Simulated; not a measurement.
**Strength of the C–H bond: CH2ClI → CHClI + H**

Species: CH2ClI (chloroiodomethane) `ClCI`, singlet; CHClI `Cl[CH]I`, doublet; H atom, doublet. 

Shapes, held fixed at every level: PBE0-D4/def2-TZVP. Programs: an electronic-structure code. The zero-point and thermal change to 298 K, harmonic and unscaled (PBE0-D4/def2-TZVP), is -29.3 kJ/mol.

| level | kind | ΔH(298 K) (kJ/mol) | less CCSD(T)/def2-TZVPP | core time (sum over the molecules) |
| --- | --- | --- | --- | --- |
| HF/def2-SVP | Hartree–Fock | +308.6 | -90.0 | – |
| SPW92/def2-TZVPP | LDA | +419.5 | +20.9 | 4.3 s |
| r2SCAN-D4/def2-TZVPP | meta-GGA | +378.2 | -20.4 | 18 s |
| PBE0-D4/def2-TZVPP | global hybrid | +384.0 | -14.6 | 10 s |
| wB97M-V/def2-TZVPP | range-separated hybrid | +401.7 | +3.1 | 38 s |
| B2PLYP/def2-TZVPP | double hybrid | +393.4 | -5.2 | 17 s |
| CCSD(T)/def2-TZVPP | coupled cluster or CI | +398.6 | 0.0 | 2.5 min |

The highest level, CCSD(T)/def2-TZVPP, gives ΔH(298 K) = +398.6 kJ/mol; the levels span +308.6 to +419.5. The column of differences is taken from that level and isn't an error. Hartree–Fock misses the correlation of the pair that is broken and comes out low. No measured value is set beside it here. Open shells run unrestricted unless RO is named. For atoms past krypton def2 sets carry core potentials with scalar relativity. Correlated rows may include outer-core shells of I, which these sets cover unevenly. Core time is wall time times threads, on shared x86 and Arm servers, and rough.

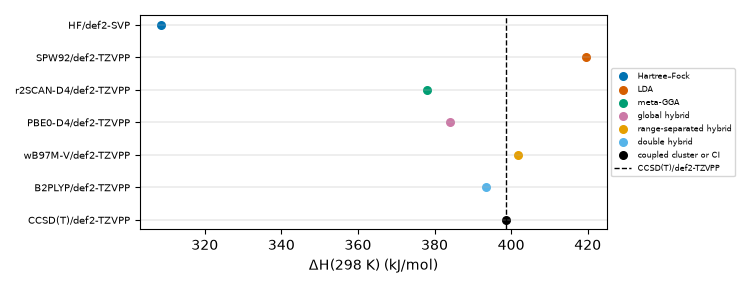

The values of the table, level by level.

Time and hardware: 23 timed runs behind this (inputs of 4 to 11 atoms) took 0.55 s to 2.7 min of wall time each (median 4 s), on 2 to 4 threads of various Arm Neoverse and Intel Xeon processors (where recorded). Of these: PBE0-D4/def2-TZVPP single point (3 runs, 4 to 11 atoms), 1.2 to 2.6 s each; CCSD(T)/def2-TZVPP single point (3 runs, 4 to 10 atoms), 8 s to 2.7 min each. The times give a sense of scale, and aren't a controlled comparison. Some hosts were shared, and the program was a development build.
